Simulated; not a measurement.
# H3NO2Si···H2: what the fields show

```json
{"atom": "Si", "x (Å)": "0.6021", "y (Å)": "-0.0024", "z (Å)": "0.2171"}
{"atom": "H", "x (Å)": "-2.1132", "y (Å)": "-0.1886", "z (Å)": "-1.0300"}
{"atom": "N", "x (Å)": "1.0119", "y (Å)": "1.4414", "z (Å)": "-0.2659"}
{"atom": "H", "x (Å)": "-1.7301", "y (Å)": "0.4344", "z (Å)": "-1.1935"}
{"atom": "O", "x (Å)": "0.8574", "y (Å)": "-1.4818", "z (Å)": "-0.3883"}
{"atom": "O", "x (Å)": "-0.2324", "y (Å)": "-0.2153", "z (Å)": "1.5925"}
{"atom": "H", "x (Å)": "1.5445", "y (Å)": "1.6339", "z (Å)": "-1.0991"}
{"atom": "H", "x (Å)": "0.5016", "y (Å)": "-2.2216", "z (Å)": "0.1107"}
{"atom": "H", "x (Å)": "-0.4419", "y (Å)": "0.6000", "z (Å)": "2.0565"}
```

The product side of a reaction path; geometry: PBE0-D4/def2-TZVP.

Level of theory: RKS PBE0-D4/def2-TZVPP.

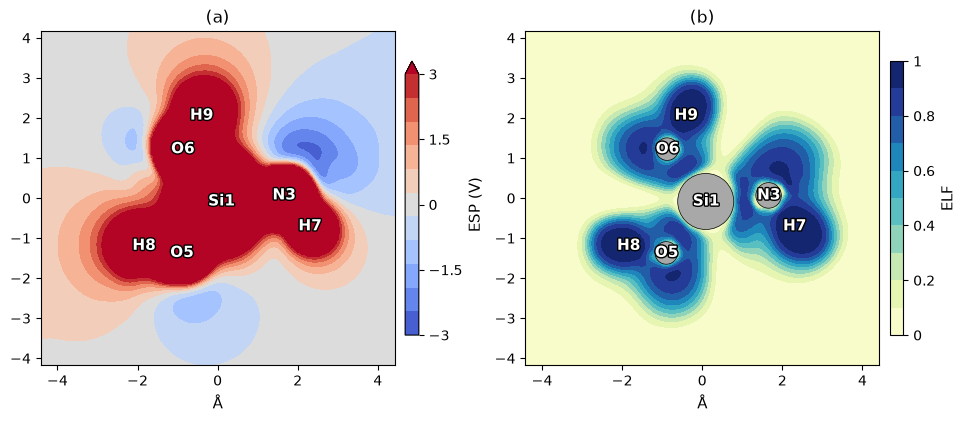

Figure 1. (a) electrostatic potential; (b) ELF on the plane of atoms Si1, O6 and H9. Grey discs cover the atomic cores in the ELF map.

Interpret the plot.

Answer.
- The section cuts through Si, N, O and H sites.
- Si–N (1.58 Å): the ELF peaks at about 0.85 between the atoms (a short, strongly polar bond).
- Si–O (1.62 Å): the ELF peaks at about 0.85 between the atoms (a polar covalent bond).
- O–H (0.96 Å): the ELF climbs to about 1 towards the hydrogen, as it does in any bond to H (a covalent bond by its length).
- N–H (1.01 Å): the ELF climbs to about 1 towards the hydrogen: a covalent bond by its length.
- The ELF also peaks beside O5, N3 and O6, away from the bonds: lone-pair regions.
- Outside the dense part of the complex the potential is most negative (−2.6 V) near N3.

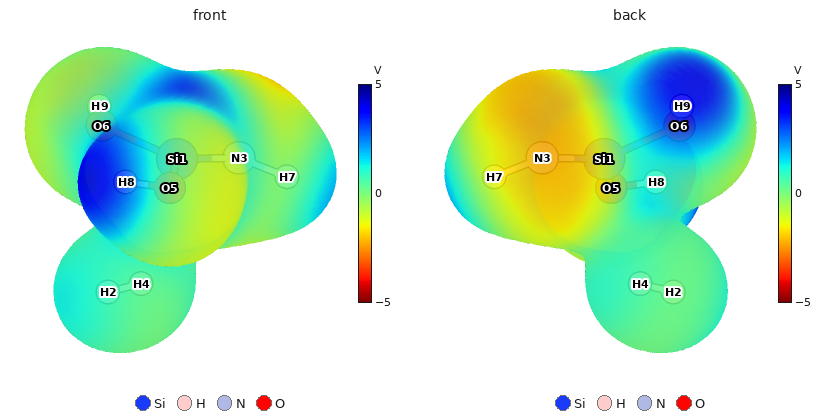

Figure 2. The electrostatic potential painted on the density surface at 0.004 e/bohr³, seen from the front and from behind; the colour scale runs from red (negative) to blue (positive).

Describe the electrostatic potential map.

Answer. The most negative region (about −2.3 V) lies over N3, the most positive (about +4.0 V) over H8 and H9. N3 is a likely acceptor of a hydrogen bond.

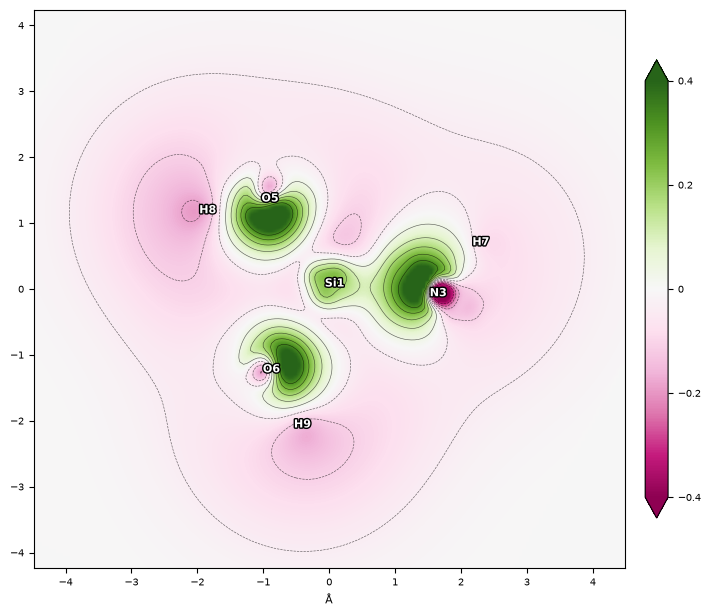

Figure 3. One frontier orbital on the plane of atoms O5, Si1 and O6 (values in Å⁻³ᐟ²; the overall sign is arbitrary).

Which orbital is it: HOMO or LUMO?

Answer. The LUMO, at −0.44 eV. By Hirshfeld shares it lies mainly on Si1 (about 45 %), H8 (about 10 %), N3 (about 10 %), O5 (about 10 %), O6 (about 10 %) and H9 (about 10 %).

Cost: the PBE0-D4/def2-TZVPP run behind this (9 atoms in its input) took 4 s of wall time on 4 threads of Intel Xeon at 2.5 GHz. Command: `dft run in.yaml --threads 4 --pin off --events-out ev --progress --plain --max-ram 9574MiB`. The host was shared, so the time is rough. The program was a development build.
